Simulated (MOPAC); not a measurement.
Geometry relaxation of Si2NH7O2 (charge +1) (part 1 of 3)

- system: Si2NH7O2, charge +1, multiplicity 2
- method: PM6-D3, unrestricted, dispersion D3 (MOPAC 23.2.5)

The geometry was optimised with PM6-D3.

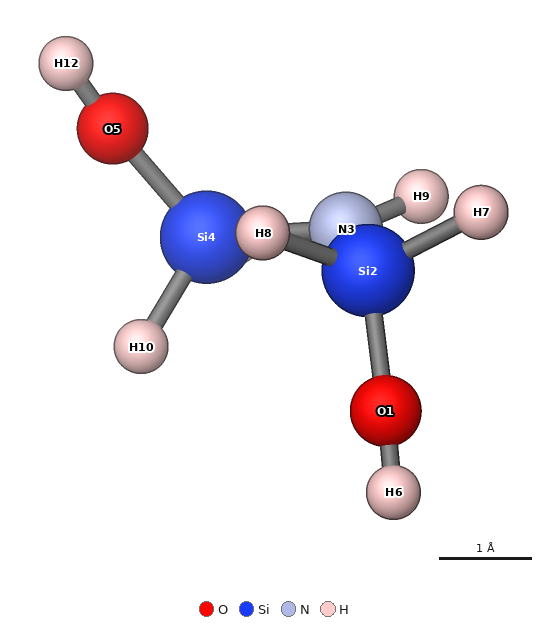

Figure 1. The input geometry (ball-and-stick view, seen at a tilt; atoms are numbered from 1 in the order of the input).

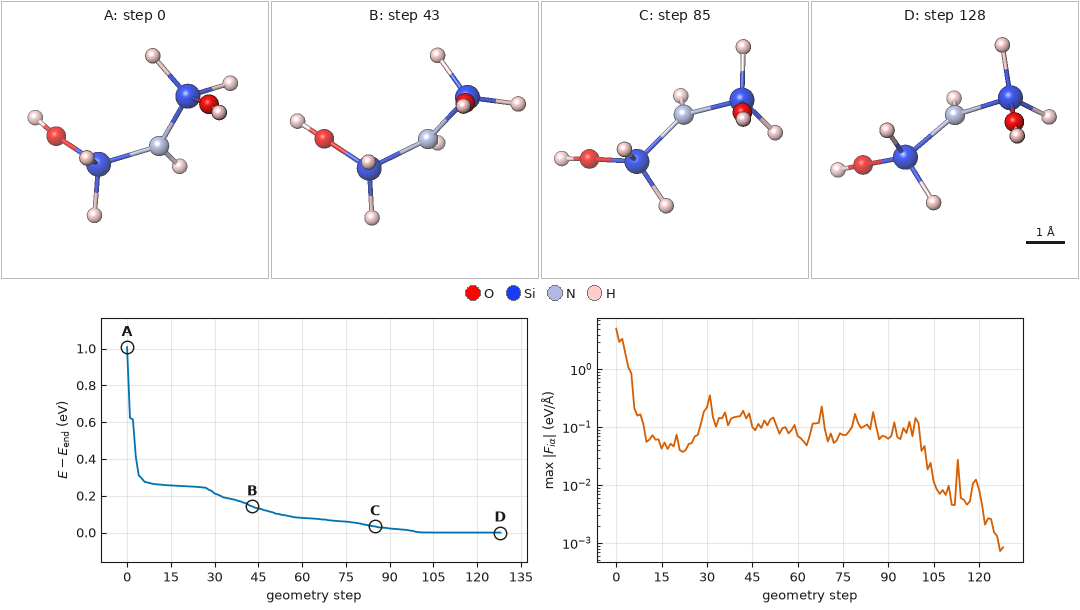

Figure 2. Frames of the relaxation (ball-and-stick view, seen at a tilt) above the curves, on which the letters mark them (steps are counted from 0).

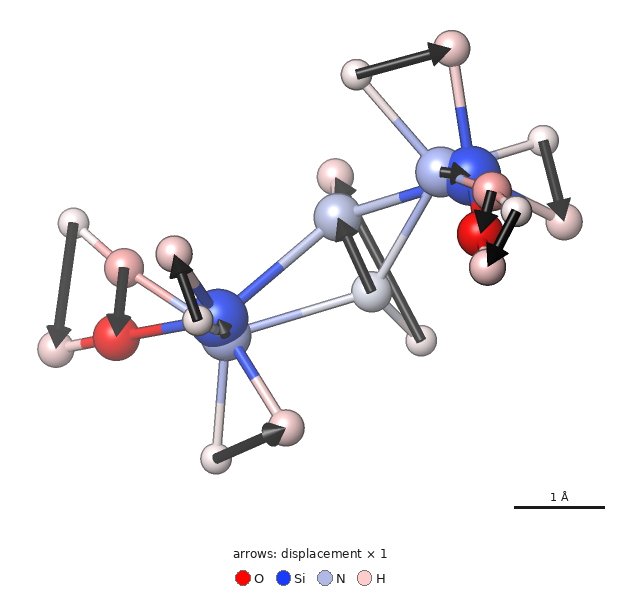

Figure 3. Start (faint) and end (solid) with the displacements as black arrows, at true length (ball-and-stick view, seen at a tilt). The two geometries are laid on each other by the best rigid fit. The largest move after the best rigid fit is that of H9, 2.11 Å. By element the largest moves are H 2.11 Å, N 0.93 Å, O 0.80 Å, Si 0.35 Å. Distances before and after: Si2–N3 1.733 → 1.855 Å, N3–Si4 1.733 → 1.843 Å, O5–H12 0.893 → 0.916 Å, O1–H6 0.892 → 0.914 Å. Among the angles that change: N3–Si2–H8 109.4° → 99.8°, H7–Si2–H8 112.6° → 120.6°, N3–Si2–H7 107.0° → 99.9°. After 128 geometry steps the energy has fallen by 1.008 eV. Largest force component: 5.1 eV/Å at the start, 0.00085 eV/Å at the end. (Atoms are counted from 1 in the order of the input.)

The input that produced these results follows, with the program's output.

**The input (h7no2si2.mop)**
```
DOUBLET UHF CYCLES=300 CHARGE=1 GNORM=0.05 DISP PM6-D3 AUX(PRECISION=6) THREADS=1
H7NO2Si2 optimise

O     -1.919069 1    -0.542535 1    -1.632481 1
Si    -1.206936 1    -0.964938 1    -0.295167 1
N      0.485673 1    -0.627800 1    -0.138776 1
Si     1.147548 1     0.910526 1     0.306186 1
O      1.206145 1     1.270037 1     1.836285 1
H     -2.225588 1    -0.251648 1    -2.418589 1
H     -1.361264 1    -2.404002 1    -0.225526 1
H     -1.933866 1    -0.276111 1     0.752317 1
H      1.148753 1    -1.401058 1    -0.325792 1
H      0.360018 1     1.965636 1    -0.299543 1
H      2.527604 1     0.922856 1    -0.135148 1
H      1.179184 1     1.379878 1     2.721624 1
```

Launch command:
```bash
mopac h7no2si2.mop
```

**What the program printed**
```
MOPAC v23.2.5
PM6-D3 CALCULATION RESULTS

 *  PM6-D3     - CORRECT DISPERSION USING D3 METHOD
 *  DOUBLET    - SPIN STATE DEFINED AS A DOUBLET
 *  UHF        - UNRESTRICTED HARTREE-FOCK CALCULATION
 *
 *
 *
 *                 CHARGE ON SYSTEM = +1
 *
 *
 *
 *  THREADS=1  - MULTI-THREADING NOT USED
 *  CYCLES=    - DO A MAXIMUM OF 300 STEPS
 *  GNORM      - EXIT WHEN GRADIENT NORM DROPS BELOW 0.050
 *  AUX        - OUTPUT AUXILIARY INFORMATION
 *  DISP       - PRINT DISPERSION AND HYDROGEN BOND ENERGIES
DOUBLET UHF CYCLES=300 CHARGE=1 GNORM=0.05 DISP PM6-D3 AUX(PRECISION=6) THREADS=1
 H7NO2Si2 optimise

   ATOM   CHEMICAL          X               Y               Z
  NUMBER   SYMBOL      (ANGSTROMS)     (ANGSTROMS)     (ANGSTROMS)

     1       O         -1.91906900  *  -0.54253500  *  -1.63248100  *
     2      Si         -1.20693600  *  -0.96493800  *  -0.29516700  *
     3       N          0.48567300  *  -0.62780000  *  -0.13877600  *
     4      Si          1.14754800  *   0.91052600  *   0.30618600  *
     5       O          1.20614500  *   1.27003700  *   1.83628500  *
     6       H         -2.22558800  *  -0.25164800  *  -2.41858900  *
     7       H         -1.36126400  *  -2.40400200  *  -0.22552600  *
     8       H         -1.93386600  *  -0.27611100  *   0.75231700  *
     9       H          1.14875300  *  -1.40105800  *  -0.32579200  *
    10       H          0.36001800  *   1.96563600  *  -0.29954300  *
    11       H          2.52760400  *   0.92285600  *  -0.13514800  *
    12       H          1.17918400  *   1.37987800  *   2.72162400  *

          CARTESIAN COORDINATES

    NO.       ATOM           X           Y           Z

     1         O         -1.9191     -0.5425     -1.6325
     2        Si         -1.2069     -0.9649     -0.2952
     3         N          0.4857     -0.6278     -0.1388
     4        Si          1.1475      0.9105      0.3062
     5         O          1.2061      1.2700      1.8363
     6         H         -2.2256     -0.2516     -2.4186
     7         H         -1.3613     -2.4040     -0.2255
     8         H         -1.9339     -0.2761      0.7523
     9         H          1.1488     -1.4011     -0.3258
    10         H          0.3600      1.9656     -0.2995
    11         H          2.5276      0.9229     -0.1351
    12         H          1.1792      1.3799      2.7216

           Empirical Formula: H7 N O2 Si2  =    12 atoms

      MOLECULAR POINT GROUP   :   C2

 DOUBLET STATE CALCULATION

          UHF CALCULATION, NO. OF ALPHA ELECTRONS =   16
                           NO. OF BETA  ELECTRONS =   15

          Geometry optimization using EF

          DIAGONAL MATRIX USED AS START HESSIAN

 CYCLE:     1 TIME:   0.031 TIME LEFT:  2.00D  GRAD.:   188.164 HEAT:  20.72752
 CYCLE:     2 TIME:   0.008 TIME LEFT:  2.00D  GRAD.:   130.223 HEAT:  11.86515
 CYCLE:     3 TIME:   0.016 TIME LEFT:  2.00D  GRAD.:   135.748 HEAT:  11.68088
 CYCLE:     4 TIME:   0.008 TIME LEFT:  2.00D  GRAD.:    85.194 HEAT:  6.995680
 CYCLE:     5 TIME:   0.016 TIME LEFT:  2.00D  GRAD.:    43.931 HEAT:  4.673018
 CYCLE:     6 TIME:   0.016 TIME LEFT:  2.00D  GRAD.:    33.067 HEAT:  4.287765
 CYCLE:     7 TIME:   0.008 TIME LEFT:  2.00D  GRAD.:    13.253 HEAT:  3.853318
 CYCLE:     8 TIME:   0.008 TIME LEFT:  2.00D  GRAD.:    10.292 HEAT:  3.765444
 CYCLE:     9 TIME:   0.008 TIME LEFT:  2.00D  GRAD.:     7.271 HEAT:  3.673676
 CYCLE:    10 TIME:   0.008 TIME LEFT:  2.00D  GRAD.:     5.304 HEAT:  3.585954
[... 109 lines of further cycles ...]
 CYCLE:   120 TIME:   0.008 TIME LEFT:  2.00D  GRAD.:     0.385 HEAT: -2.508476
 CYCLE:   121 TIME:   0.008 TIME LEFT:  2.00D  GRAD.:     0.276 HEAT: -2.508612
 CYCLE:   122 TIME:   0.008 TIME LEFT:  2.00D  GRAD.:     0.211 HEAT: -2.507904
 CYCLE:   123 TIME:   0.008 TIME LEFT:  2.00D  GRAD.:     0.105 HEAT: -2.508691
 CYCLE:   124 TIME:   0.008 TIME LEFT:  2.00D  GRAD.:     0.110 HEAT: -2.508783
 CYCLE:   125 TIME:   0.008 TIME LEFT:  2.00D  GRAD.:     0.102 HEAT: -2.508856
 CYCLE:   126 TIME:   0.008 TIME LEFT:  2.00D  GRAD.:     0.086 HEAT: -2.508846
 CYCLE:   127 TIME:   0.008 TIME LEFT:  2.00D  GRAD.:     0.079 HEAT: -2.508845
 CYCLE:   128 TIME:   0.008 TIME LEFT:  2.00D  GRAD.:     0.051 HEAT: -2.508831
 CYCLE:   129 TIME:   0.008 TIME LEFT:  2.00D  GRAD.:     0.047 HEAT: -2.508832

     GRADIENT =  0.04737 IS LESS THAN CUTOFF =  0.05000

 -------------------------------------------------------------------------------
 DOUBLET UHF CYCLES=300 CHARGE=1 GNORM=0.05 DISP PM6-D3 AUX(PRECISION=6) THREADS=1
 H7NO2Si2 optimise

     GEOMETRY OPTIMISED USING EIGENVECTOR FOLLOWING (EF).
     SCF FIELD WAS ACHIEVED

                              PM6-D3 CALCULATION

          FINAL HEAT OF FORMATION =         -2.50883 KCAL/MOL =     -10.49695 KJ/MOL

          TOTAL ENERGY            =     -23061.84288 KCAL/MOL = ELECTRONIC ENERGY + CORE-CORE REPULSION
          ENERGY OF ATOMS         =      23062.22380 KCAL/MOL
                              SUM =          0.38093 KCAL/MOL
          DISPERSION ENERGY       =         -2.28038 KCAL/MOL
          H-BOND ENERGY           =         -0.10939 KCAL/MOL
          MM CORRECTION FOR >N-   =         -0.50000 KCAL/MOL
                              SUM =         -2.50883 KCAL/MOL = FINAL HEAT OF FORMATION

          TOTAL ENERGY            =      -1000.05616 EV
          ELECTRONIC ENERGY       =      -3049.60741 EV
          CORE-CORE REPULSION     =       2049.55125 EV
          COSMO AREA              =        144.11 SQUARE ANGSTROMS
          COSMO VOLUME            =        137.88 CUBIC ANGSTROMS

          GRADIENT NORM           =          0.04737          =       0.01367 PER ATOM
          IONIZATION POTENTIAL    =         15.044196 EV
          ALPHA SOMO LUMO (EV)    =        -15.146 -4.239
          BETA  SOMO LUMO (EV)    =        -15.044 -7.150
          NO. OF ALPHA ELECTRONS  =         16
          NO. OF BETA  ELECTRONS  =         15
          MOLECULAR WEIGHT        =        109.2318         POINT GROUP:  Cs

          MOLECULAR DIMENSIONS (Angstroms)

            Atom       Atom       Distance
            H    12    H     6     6.56897
            H     8    H    11     4.09222
            H    10    H     7     3.96972

          SCF CALCULATIONS        =        139

          WALL-CLOCK TIME         =      1.117 SECONDS
          COMPUTATION TIME        =      1.115 SECONDS

   ATOM   CHEMICAL          X               Y               Z
  NUMBER   SYMBOL      (ANGSTROMS)     (ANGSTROMS)     (ANGSTROMS)

     1       O         -1.69160235  *  -0.37546977  *  -1.72520078  *
     2      Si         -1.20318632  *  -1.31192704  *  -0.56915910  *
     3       N          0.08960916  *  -0.60017183  *   0.55445398  *
     4      Si          0.81942297  *   1.08648996  *   0.41767721  *
     5       O          1.89073006  *   1.42222703  *   1.50535063  *
     6       H         -1.98894010  *   0.15682547  *  -2.40667007  *
     7       H         -0.46726181  *  -2.43514453  *  -1.11363019  *
     8       H         -2.27134469  *  -1.52342497  *   0.38696915  *
     9       H          0.38613747  *  -1.25366265  *   1.30406075  *
    10       H         -0.36955310  *   1.89407874  *   0.61429187  *
    11       H          1.44035964  *   0.98959272  *  -0.88976222  *
    12       H          2.52040106  *   1.63511098  *   2.13555650  *

                             CARTESIAN COORDINATES

   1    O       -1.691602350    -0.375469772    -1.725200781
   2   Si       -1.203186321    -1.311927043    -0.569159103
   3    N        0.089609156    -0.600171826     0.554453979
   4   Si        0.819422965     1.086489962     0.417677210
   5    O        1.890730060     1.422227030     1.505350632
   6    H       -1.988940100     0.156825473    -2.406670072
   7    H       -0.467261813    -2.435144531    -1.113630186
   8    H       -2.271344687    -1.523424972     0.386969153
   9    H        0.386137466    -1.253662651     1.304060748
  10    H       -0.369553101     1.894078740     0.614291868
  11    H        1.440359640     0.989592724    -0.889762221
  12    H        2.520401061     1.635110983     2.135556497

           Empirical Formula: H7 N O2 Si2  =    12 atoms

      MOLECULAR POINT GROUP   :   Cs

          ALPHA EIGENVALUES
 -35.17335 -34.77163 -34.55833 -25.57425 -25.37671 -22.13459 -20.79916 -19.37570
 -18.71099 -18.69745 -18.63908 -18.31056 -18.27254 -17.00123 -15.33424 -15.14550
  -4.23897  -4.02231  -3.67687  -3.56048  -3.43823  -3.25101  -2.81225  -2.51861
  -2.00642  -1.93708  -1.90658  -1.62722  -0.68654  -0.26524   0.50150   0.68281
   0.73897   0.78345   0.87988   2.13189   2.19532

           BETA EIGENVALUES
 -34.78453 -34.56967 -33.14403 -25.54470 -25.31946 -21.60680 -20.37696 -18.85742
 -18.68628 -18.67434 -18.57913 -17.92929 -16.45688 -15.85296 -15.04420  -7.15036
  -4.26249  -3.99834  -3.60389  -3.51283  -3.23489  -3.10428  -2.41603  -2.06567
  -1.97182  -1.92558  -1.88493  -1.47409  -0.53294  -0.07948   0.73803   0.75023
   0.82304   0.97432   0.98080   2.12915   2.19259

              NET ATOMIC CHARGES AND DIPOLE CONTRIBUTIONS

  ATOM NO.   TYPE          CHARGE      No. of ELECS.   s-Pop       p-Pop       d-Pop
    1          O          -0.499437        6.4994     1.54940     4.95004
    2         Si           0.605008        3.3950     1.08422     1.35477     0.95600
    3          N          -0.287048        5.2870     1.58281     3.70424
    4         Si           0.588584        3.4114     1.08660     1.36490     0.95991
    5          O          -0.497211        6.4972     1.54931     4.94790
    6          H           0.380026        0.6200     0.61997
    7          H           0.013373        0.9866     0.98663
    8          H           0.013429        0.9866     0.98657
    9          H           0.276996        0.7230     0.72300
   10          H           0.012366        0.9876     0.98763
   11          H           0.012320        0.9877     0.98768
   12          H           0.381594        0.6184     0.61841
 DIPOLE           X         Y         Z       TOTAL
 POINT-CHG.    -0.059    -0.942     0.498     1.067
 HYBRID         0.762     0.388     0.676     1.090
 SUM            0.703    -0.554     1.174     1.476

          ATOMIC ORBITAL ELECTRON POPULATIONS

     Atom    s        px        py        pz      x^2-y^2     xz        z^2       yz        xy
    1  O   1.54940   1.74375   1.64566   1.56063
    2 Si   1.08422   0.52016   0.38985   0.44477   0.12287   0.30619   0.16937   0.17217   0.18540
    3  N   1.58281   1.20693   1.30655   1.19076
    4 Si   1.08660   0.50445   0.39547   0.46497   0.14391   0.18250   0.30698   0.08474   0.24178
    5  O   1.54931   1.59638   1.75641   1.59511
    6  H   0.61997
    7  H   0.98663
    8  H   0.98657
    9  H   0.72300
   10  H   0.98763
   11  H   0.98768
   12  H   0.61841

                    (SZ)    =    0.500000
                    (S**2)  =    0.762698

          ATOMIC ORBITAL SPIN POPULATIONS

    Atom   Total    s     px     py     pz   x^2-y^2  xz     z^2    yz     xy
         Atomic
    1  O -0.0025 -0.000 -0.001 -0.001 -0.001
    2 Si -0.0325 -0.011 -0.020 -0.010 -0.012  0.021 -0.010 -0.004  0.013  0.002
    3  N  0.9927  0.045  0.463  0.151  0.334
    4 Si -0.0334 -0.012 -0.013 -0.023 -0.010 -0.005  0.006  0.009  0.003  0.012
    5  O -0.0026 -0.000 -0.000 -0.001 -0.000
    6  H -0.0002 -0.000
    7  H  0.0289  0.029
    8  H  0.0290  0.029
    9  H -0.0435 -0.044
   10  H  0.0322  0.032
   11  H  0.0322  0.032
   12  H -0.0002 -0.000

 *                    *
 * JOB ENDED NORMALLY *
 *                    *

 TOTAL JOB TIME:             1.12 SECONDS

 == MOPAC DONE ==
```

**Trajectory as extended XYZ (Å, eV, eV/Å), 39 of the 129 frames kept, from step=0 to step=128**
```
12
Properties=species:S:1:pos:R:3:forces:R:3 step=0 energy=0.89883
O    -1.9191   -0.5425   -1.6325    0.9407   0.0230   0.5067
Si   -1.2069   -0.9649   -0.2952   -5.0568  -1.1436  -0.5962
N     0.4857   -0.6278   -0.1388    1.8418  -2.1450  -0.5134
Si    1.1475    0.9105    0.3062    2.1288   4.5607   1.4031
O     1.2061    1.2700    1.8363   -0.3200  -0.7575  -0.6844
H    -2.2256   -0.2516   -2.4186   -0.3448   0.0846  -0.4087
H    -1.3613   -2.4040   -0.2255    0.2812   0.0130  -0.0052
H    -1.9339   -0.2761    0.7523    0.3988   0.1466   0.1994
H     1.1488   -1.4011   -0.3258    0.3628  -0.4273  -0.0943
H     0.3600    1.9656   -0.2995   -0.2528  -0.3062  -0.2241
H     2.5276    0.9229   -0.1351   -0.0624  -0.2746  -0.0666
H     1.1792    1.3799    2.7216    0.0826   0.2262   0.4837
12
Properties=species:S:1:pos:R:3:forces:R:3 step=3 energy=0.30336
O    -1.8928   -0.5314   -1.6818    0.5964  -0.3692   1.2301
Si   -1.3217   -1.0258   -0.2626   -0.3281   0.5864  -1.1529
N     0.5191   -0.6240   -0.1397    0.1670  -1.9229  -0.3825
Si    1.2104    1.0094    0.3169    0.0704   0.8656  -0.5888
O     1.2043    1.2302    1.8413   -0.1143   0.1160   1.2262
H    -2.2359   -0.2515   -2.4538   -0.1036   0.0908  -0.2829
H    -1.3573   -2.4538   -0.2260   -0.0088  -0.2694   0.0925
H    -1.9211   -0.2623    0.8006    0.0049  -0.0140   0.1674
H     1.1856   -1.4750   -0.3615   -0.7838   1.2553   0.2935
H     0.3409    1.9760   -0.3587    0.1243  -0.2503   0.1797
H     2.5485    0.9124   -0.1691    0.3274   0.0441   0.0144
H     1.1863    1.3895    2.7900    0.0482  -0.1326  -0.7970
```
